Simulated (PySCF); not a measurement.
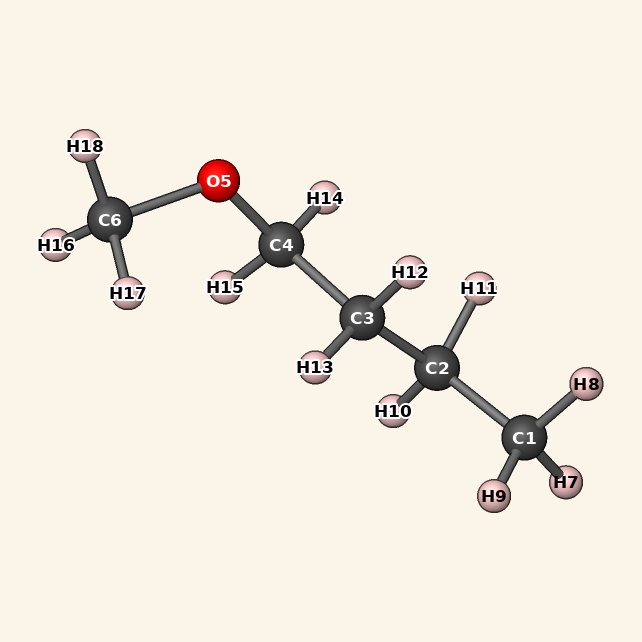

The questions are on isotropic NMR shieldings of the C atoms. Geometry: a distorted geometry made from a computed GFN2-xTB structure, not a minimum. Properties computed with GIAO PBE0/pcSseg-1 NMR shielding, non-relativistic, gas phase (PySCF 2.14.0).

List the isotropic NMR shieldings of the C atoms.

```json
{"atom": "C1", "σ (ppm)": "165.1"}
{"atom": "C2", "σ (ppm)": "156.0"}
{"atom": "C3", "σ (ppm)": "153.6"}
{"atom": "C4", "σ (ppm)": "114.5"}
{"atom": "C6", "σ (ppm)": "112.9"}
```

Cost: the PBE0/pcSseg-1 NMR shielding run behind this (18 atoms in its input) needed 15 s (wall time) on one thread (processor not recorded).
